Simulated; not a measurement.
# AlSiH$_{5}$O$_{2}$F$_{2}$: geometry relaxation (part 2 of 2)

The same run, continued: AlSiH$_{5}$O$_{2}$F$_{2}$; RKS LDA/def2-SVP. The input holds or restrains some coordinates. It belongs to a series of runs on one base structure; here: pulled along the bonds that form and break, towards end B.

Geometry of the input (Å):
```
Al -1.7489  -0.1465  0.6351
O  -0.1326  -1.0686  1.7666
F  -2.6700  -1.2063  -0.1969
F  -2.2920  1.1932  1.4034
H  0.2822  -0.4375  0.7371
O  0.1628  0.2621  -0.3254
Si 1.3223  0.4625  -1.4385
H  0.1617  -0.6199  2.5592
H  0.8472  1.4627  -2.3923
H  2.4836  0.9256  -0.6701
H  1.5838  -0.8273  -2.0781
```

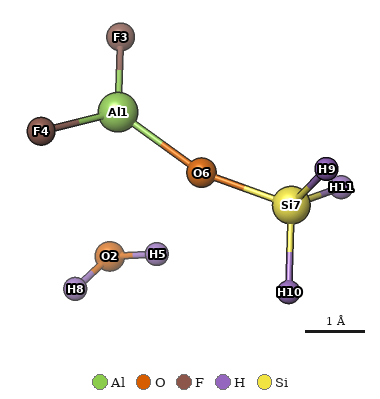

**Figure 1.** The geometry at step 8 of the log (ball-and-stick view, seen at a tilt; atoms are numbered from 1 in the order of the input).

Trajectory as extended XYZ, continued
```
11
Properties=species:S:1:pos:R:3:forces:R:3 step=2 energy=-23952.23859
Al   -1.7836   -0.0473    0.4910    4.5020  -0.0512  -0.7147
O     0.0109   -1.1474    1.8152   -1.3149   1.0660  -3.8817
F    -2.6847   -1.2130   -0.2050   -0.3113  -0.2202  -0.1491
F    -2.3033    1.2039    1.4072   -0.1396   0.1397   0.1419
H     0.2924   -0.5421    0.9011    0.1196  -0.8674   1.4953
O     0.0591    0.3217   -0.4004   -3.5339  -1.2221   2.9421
Si    1.3137    0.4660   -1.4400   -0.5263  -0.0018   0.2208
H     0.1710   -0.6062    2.5844    0.2786   0.9264   0.9457
H     0.8489    1.4688   -2.4015    0.1390   0.5245  -0.7407
H     2.4892    0.9280   -0.6688    0.5070   0.1657   0.1195
H     1.5866   -0.8324   -2.0831    0.2799  -0.4597  -0.3791
11
Properties=species:S:1:pos:R:3:forces:R:3 step=4 energy=-23952.44166
Al   -1.8311    0.1450    0.2080    3.1148  -0.1911  -0.4102
O     0.2167   -1.2834    1.9421   -1.0167  -0.2311   1.0741
F    -2.6848   -1.2073   -0.2116   -0.0003   0.4824  -0.0283
F    -2.2955    1.2004    1.4003    0.0052  -0.2583  -0.4393
H     0.4364   -0.7654    1.1767    0.6102   0.8636  -1.7101
O    -0.1948    0.4490   -0.5452   -1.5685  -0.8665   1.3977
Si    1.2453    0.4718   -1.4193   -1.1508   0.2638   0.1290
H     0.1717   -0.5834    2.6256    0.0203  -0.1677   0.1752
H     0.8727    1.4877   -2.4374    0.3634   0.2282  -0.4714
H     2.4765    0.9238   -0.6601   -0.2791  -0.0491   0.1856
H     1.5871   -0.8381   -2.0791   -0.0985  -0.0744   0.0977
11
Properties=species:S:1:pos:R:3:forces:R:3 step=5 energy=-23952.63808
Al   -1.8020    0.1079    0.2296    3.4404  -0.0703  -1.3169
O     0.3189   -1.3267    2.0524   -0.9834   0.4595   0.5693
F    -2.7555   -1.0787   -0.3163   -0.5468  -0.6642  -0.2865
F    -2.3425    1.2064    1.2742   -0.4086   0.7935   0.8999
H     0.5866   -0.8673    1.2460    0.3837   0.4064  -0.8404
O    -0.1911    0.3952   -0.4818   -1.0976  -0.4736   0.6208
Si    1.1738    0.5124   -1.4629   -0.6483  -0.2029   0.7186
H     0.1869   -0.5741    2.6793    0.1783  -0.4144  -0.1714
H     0.9101    1.5361   -2.5267    0.0463   0.0194  -0.0974
H     2.3803    0.9179   -0.6345   -0.2233   0.0638  -0.0335
H     1.5345   -0.8290   -2.0591   -0.1407   0.0826  -0.0625
11
Properties=species:S:1:pos:R:3:forces:R:3 step=6 energy=-23952.47967 accepted=F
Al   -1.8744    0.1754    0.0878    3.3879  -0.2203   0.3878
O     0.1709   -1.2804    2.0073    0.8855   2.7593   0.9186
F    -2.8009   -1.0886   -0.3654   -0.3411  -0.1093  -0.3695
F    -2.3243    1.1250    1.3551   -0.1413   0.1781  -0.2426
H     0.6815   -0.8136    1.2776   -0.6510  -0.6105   0.3438
O    -0.1780    0.3584   -0.4798   -1.7889  -0.1149   0.3874
Si    1.1802    0.4899   -1.4425   -0.6707  -0.0397   0.2691
H     0.3643   -0.5775    2.7600   -0.7127  -1.8577  -1.6690
H     0.9470    1.5074   -2.5269    0.0416   0.0319  -0.0345
H     2.3424    0.9441   -0.5878   -0.0635  -0.0718  -0.0355
H     1.4913   -0.8401   -2.0853    0.0542   0.0549   0.0445
11
Properties=species:S:1:pos:R:3:forces:R:3 step=8 energy=-23952.72454
Al   -1.8264    0.1262    0.1801    3.0053   0.0037  -0.5032
O     0.2594   -1.3062    2.0463   -0.4869   0.8664   0.1629
F    -2.7841   -1.0734   -0.3801   -0.1904  -0.1685  -0.1359
F    -2.3860    1.2237    1.2584   -0.0897   0.1454   0.1427
H     0.6519   -0.8706    1.2612    0.0434   0.0438  -0.2439
O    -0.1666    0.3651   -0.4544   -1.8214  -0.3699   0.7789
Si    1.1644    0.4987   -1.4408   -0.3552  -0.0433   0.2306
H     0.3314   -0.5903    2.7291   -0.0541  -0.5132  -0.3734
H     0.9141    1.5202   -2.5167    0.0166   0.0142  -0.0334
H     2.3469    0.9357   -0.6082   -0.0522  -0.0048  -0.0160
H     1.4950   -0.8292   -2.0749   -0.0154   0.0264  -0.0092
11
Properties=species:S:1:pos:R:3:forces:R:3 step=9 energy=-23952.75094
Al   -1.8105    0.1016    0.1685    2.6694  -0.0396  -0.4416
O     0.2563   -1.2691    2.1036   -0.5334   0.3605  -0.2439
F    -2.8232   -1.0031   -0.5067    0.0301   0.0287   0.0080
F    -2.3537    1.1498    1.3113   -0.0110   0.0125   0.0185
H     0.6652   -0.8710    1.3080    0.0552   0.0840  -0.2177
O    -0.1411    0.3261   -0.4404   -2.0998  -0.3557   0.8992
Si    1.1539    0.4909   -1.4522   -0.0560  -0.0247   0.0423
H     0.3387   -0.5531    2.7667   -0.0238  -0.0815  -0.0322
H     0.8888    1.5231   -2.5178   -0.0151  -0.0048   0.0054
H     2.3415    0.9303   -0.6310   -0.0113  -0.0021  -0.0245
H     1.4843   -0.8253   -2.1099   -0.0042   0.0227  -0.0136
11
Properties=species:S:1:pos:R:3:forces:R:3 step=10 energy=-23952.75408
Al   -1.7658    0.1002    0.1584    2.6695   0.0068  -0.2589
O     0.2143   -1.2769    2.1785   -0.5798   0.1971  -0.3053
F    -2.7615   -0.9815   -0.5741   -0.0031  -0.0057  -0.0019
F    -2.3466    1.1441    1.2905    0.0288  -0.0419  -0.0422
H     0.6605   -0.8805    1.4039    0.0983   0.1499  -0.2392
O    -0.0670    0.3049   -0.3841   -2.1958  -0.3343   0.8466
Si    1.1498    0.4942   -1.4854    0.0078   0.0200   0.0182
H     0.2776   -0.5785    2.8584    0.0000   0.0251   0.0029
H     0.8053    1.5418   -2.5141   -0.0229  -0.0107   0.0111
H     2.3833    0.9339   -0.7398    0.0125   0.0025  -0.0178
H     1.4501   -0.8019   -2.1919   -0.0152  -0.0088  -0.0134
11
Properties=species:S:1:pos:R:3:forces:R:3 step=12 energy=-23952.76376
Al   -1.7243    0.1012    0.1439    2.6613  -0.0429  -0.1375
O     0.1794   -1.2810    2.2342   -0.6705   0.0311  -0.2465
F    -2.7009   -0.9676   -0.6283   -0.0445  -0.0430  -0.0352
F    -2.3320    1.1347    1.2680   -0.0044   0.0150   0.0078
H     0.6548   -0.8996    1.4744    0.2024   0.2412  -0.3666
O    -0.0077    0.2930   -0.3373   -2.1661  -0.3159   0.7893
Si    1.1479    0.4979   -1.5007    0.0341   0.0554  -0.0652
H     0.2265   -0.5835    2.9133    0.0126   0.1005   0.0463
H     0.7267    1.5548   -2.4953    0.0217  -0.0310   0.0343
H     2.4246    0.9369   -0.8254   -0.0443  -0.0167  -0.0365
H     1.4051   -0.7869   -2.2466   -0.0023   0.0064   0.0097
11
Properties=species:S:1:pos:R:3:forces:R:3 step=13 energy=-23952.76279
Al   -1.6841    0.0988    0.1408    2.5630  -0.1633  -0.1166
O     0.1653   -1.2934    2.2744   -0.6287   0.1814  -0.2613
F    -2.6487   -0.9506   -0.6812    0.0405   0.0474   0.0406
F    -2.3219    1.1319    1.2494    0.0052  -0.0025   0.0142
H     0.6893   -0.9100    1.5444    0.1138   0.2096  -0.2398
O     0.0520    0.2765   -0.2802   -2.0632  -0.2492   0.5525
Si    1.1372    0.4984   -1.5166    0.0438   0.0759   0.0395
H     0.1342   -0.5810    2.9437    0.0499  -0.0091  -0.0659
H     0.6587    1.5745   -2.4707    0.0249  -0.1001   0.0662
H     2.4558    0.9349   -0.9165   -0.1129  -0.0319  -0.0428
H     1.3624   -0.7800   -2.2873   -0.0363   0.0419   0.0135
```

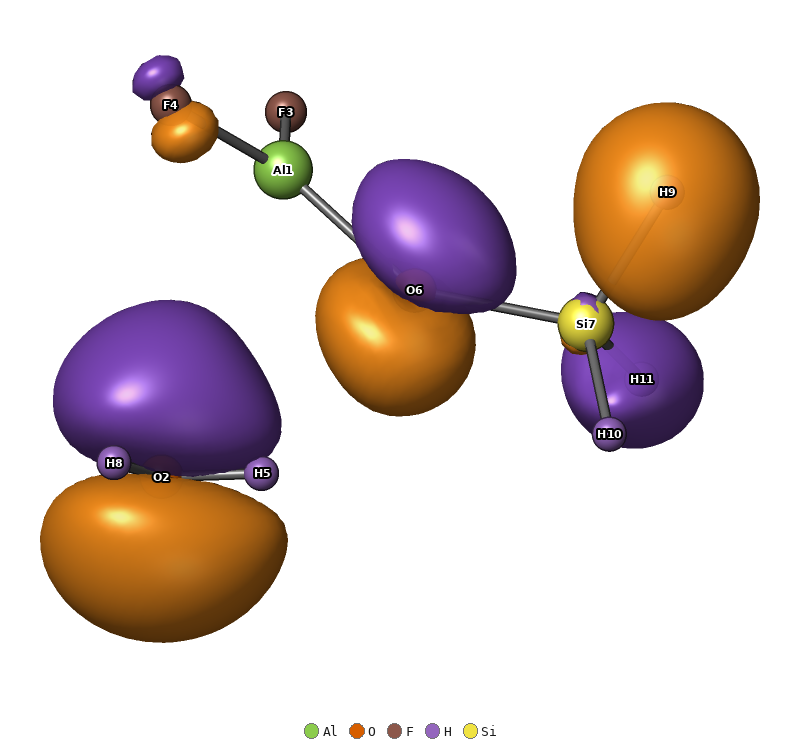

**Figure 2.** The HOMO at ±0.08 Å⁻³ᐟ² (orange and purple are the two phases), seen at a tilt. Its energy is −7.39 eV.

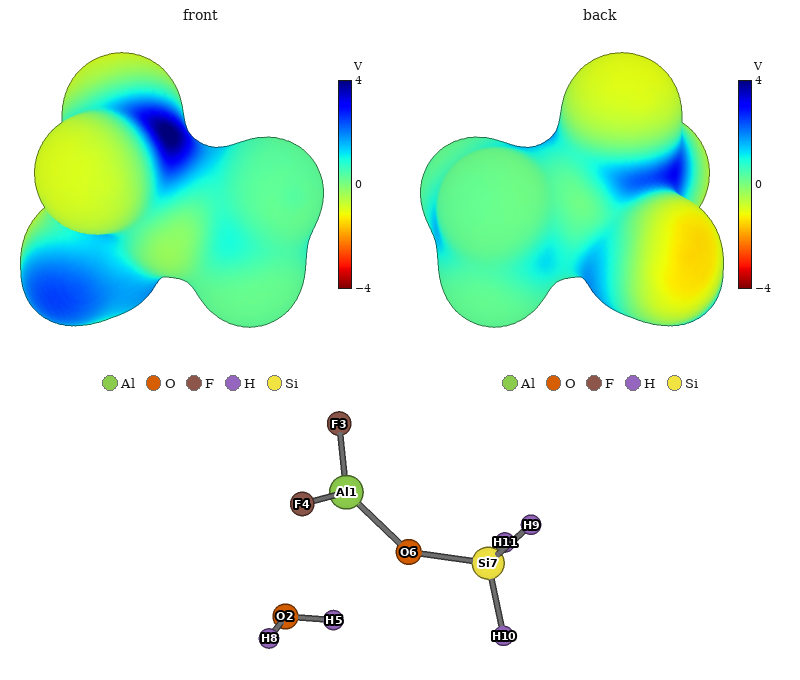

**Figure 3.** The molecular electrostatic potential painted on the density surface at 0.002 e/bohr³, seen at a tilt and from behind; the colour scale runs from red (negative) to blue (positive). The bare structure is drawn below in the same view.

Summary

| quantity | value |
| --- | --- |
| outcome | converged under the restraints of the input |
| total energy | −23952.7628 eV |
| mean-field energy | −23952.7628 eV |
| largest force (length of the vector) at the end, held atoms and coordinates included | 2.571 eV/Å |
| wall time | 11 s (CPU time 21 s) |
| peak memory | 0.18 GiB |

Hardware: 2 threads of Intel Xeon 6975P-C (Granite Rapids). The host was shared with other jobs. The program was a development build.
